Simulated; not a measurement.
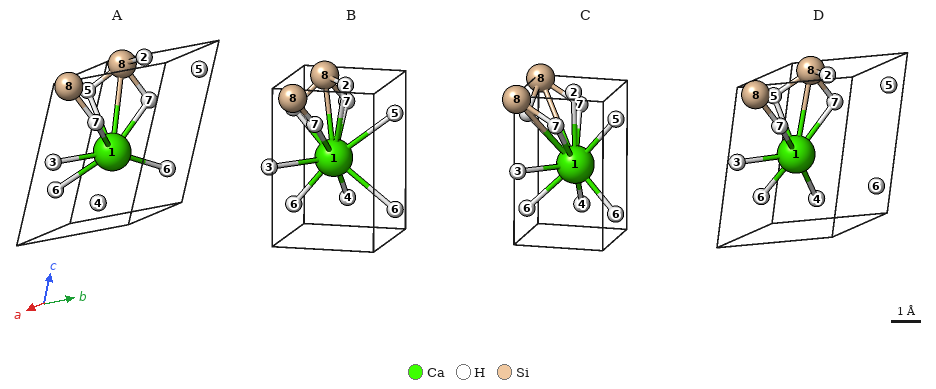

4 geometries from one relaxation of solid CaSiH6 (built on the TaNbAl6-123 type type), in shuffled order. A ball-and-stick model of the cell of the calculation, seen slightly off an axis.

Case: shaken.

Theory: DFT, PBEsol, plane waves, PAW. (plane-wave cutoff 420 eV; k-point mesh 6 × 6 × 4; occupations fermi dirac; smearing width 0.05 eV; no spin polarisation; cell and atoms relaxed; force threshold 0.01 eV/Å; at most 120 steps)

### Put them in the order of the run, from the start to the converged end.

C, B, D, A. They are steps 0, 12, 37, 59, at +385 meV per atom, +95.0 meV per atom, +56.0 meV per atom relative to the last. The energy falls by 385 meV per atom in 49 accepted moves (59 points after the start). Largest force component: 0.84 eV/Å at the start, 0.0036 eV/Å at the end. Pressure: 3.46 GPa at the start and 0.00 GPa at the end. The line search rejected the trial steps at points 16, 17, 20, 24, 28, 54 of the run, counted from 0. At 4 points the geometry stayed and the basis and grid were re-selected for the new cell (energy shift of 14.0 meV per atom at most each time). H4 moves most relative to the cell: 1.53 Å roughly along [−2 −3 −1]. Largest moves by element: H 1.53 Å, Si 0.92 Å, Ca 0.69 Å. The drawn cell changes as follows: a 3.220 → 3.794 Å (+17.8 %), b 3.211 → 3.982 Å (+24.0 %), c 5.336 → 6.042 Å (+13.2 %), α 90.0° → 66.1°, β 90.8° → 93.5°, γ 89.7° → 117.1°; the volume changes by +33.0 %. Near-neighbour distances that change, for instance: Ca1–Si8 3.396 → 5.708 Å, Ca1–H3 2.180 → 4.347 Å, Ca1–H5 2.339 → 4.196 Å, H4–Si8 1.926 → 3.746 Å. Near contacts open, among them: Ca1–H3 (2.18 → 4.35 Å). Among the angles between lasting bonds that change: Ca1–H3–Ca1 174.7° → 125.6°, Ca1–Si8–H4 88.8° → 130.5°, Ca1–Si8–H5 93.2° → 129.7°. The space group stays P1 (No. 1). Cost: 3.8 min on 4 threads of Intel(R) Xeon(R) Processor @ 2.50GHz (Skylake/Cascade Lake) (shared host), peak memory 0.5 GiB.
